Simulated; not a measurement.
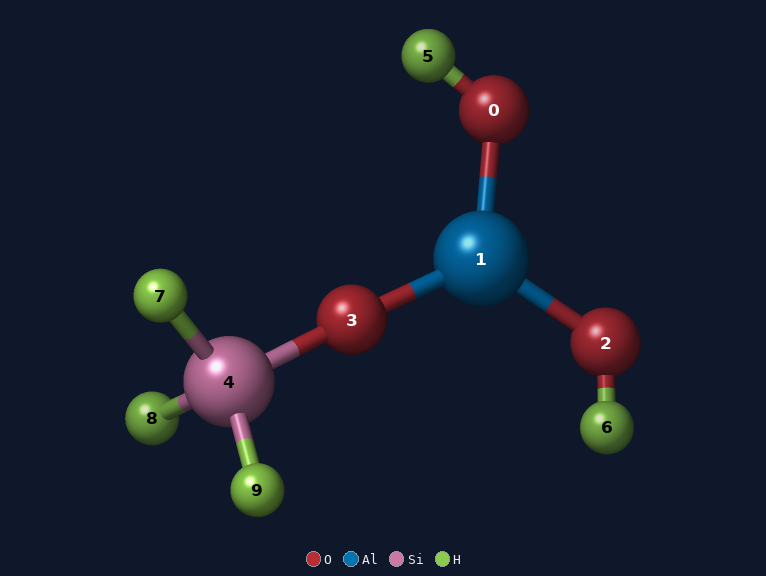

The picture shows the input geometry. Atoms are numbered from 0, in the order of the input.

The calculation was set up as follows.

```yaml
crystal:
  periodic: [false, false, false]
  atoms:
    - {symbol: O, position_ang: [0.325758, 1.394363, -2.268100]}
    - {symbol: Al, position_ang: [0.865807, 0.534301, -0.924359]}
    - {symbol: O, position_ang: [2.533629, 0.376745, -0.748864]}
    - {symbol: O, position_ang: [-0.205876, -0.132309, 0.183278]}
    - {symbol: Si, position_ang: [-1.203821, -0.766102, 1.292587]}
    - {symbol: H, position_ang: [-0.601479, 1.536179, -2.447471]}
    - {symbol: H, position_ang: [2.931119, -0.091447, -0.017552]}
    - {symbol: H, position_ang: [-2.429113, 0.067850, 1.420065]}
    - {symbol: H, position_ang: [-1.601649, -2.142966, 0.894846]}
    - {symbol: H, position_ang: [-0.531373, -0.827712, 2.618470]}
basis:
  gaussian: {orbitals: def2-SVP}
hamiltonian: {xc: {name: PBE}, dispersion: d3bj}
md: {timestep: 0.5 fs, n_steps: 20, ensemble: nve, temperature: 300, initial_velocities: maxwell_boltzmann, seed: 560}
```

Command:

```sh
dft run in.yaml --threads 4 --pin off --events-out ev --progress --plain --max-ram 10444MiB
```

Output (its end):

```
mean field -20678.09157722 eV, -759.9058493490 hartree, gradient 1.2e-5 eV, S^2 0.000000; 1 other end points of the search recorded, 0 dependent functions left out
the calculation of the forces begins
reference -20678.09161989 eV, -759.9058509171 hartree; 28, 28 occupied and 75, 75 virtual orbitals, 1108 factors
md step    20: t =    10.00 fs  T =   148.5 K  F+E_penalty+E_count = -20678.26091824 eV  E_kin = 0.153567 eV  conserved = -20678.10735100 eV  (28 SCF iters)
Total energy: -20678.26096091 eV, -759.9120740847 hartree
Atom 0 at     0.289312     1.387906    -2.283915 Å, force     0.644148     0.213064    -0.098992 eV/Å
Atom 1 at     0.866342     0.582383    -0.910608 Å, force     0.013381     0.044265    -0.593660 eV/Å
Atom 2 at     2.505962     0.303480    -0.707163 Å, force     0.293643     0.556961    -1.018966 eV/Å
Atom 3 at    -0.181127    -0.140136     0.169969 Å, force    -0.407475     0.249584    -0.240464 eV/Å
Atom 4 at    -1.192689    -0.761649     1.269861 Å, force     0.067780    -0.864822     1.609355 eV/Å
Atom 5 at    -0.614767     1.421045    -2.596461 Å, force    -0.484619     0.007113    -0.077292 eV/Å
Atom 6 at     2.973885    -0.005013     0.055044 Å, force     0.459918    -0.380353     0.885642 eV/Å
Atom 7 at    -2.399198     0.093531     1.608810 Å, force    -0.034655    -0.204686    -0.408282 eV/Å
Atom 8 at    -1.485926    -2.220470     0.875267 Å, force    -0.232322     0.574005     0.176114 eV/Å
Atom 9 at    -0.406166    -0.768698     2.591203 Å, force    -0.319799    -0.195130    -0.233456 eV/Å
Dipole moment:    -0.192768    -0.003101     0.114902 e Å
```

The run converged.

A run of the calculation behind this (10 atoms in its input) took 20 s (wall time) on 4 threads of Arm Neoverse V2. The host was shared, so the time is rough. The program was a development build.
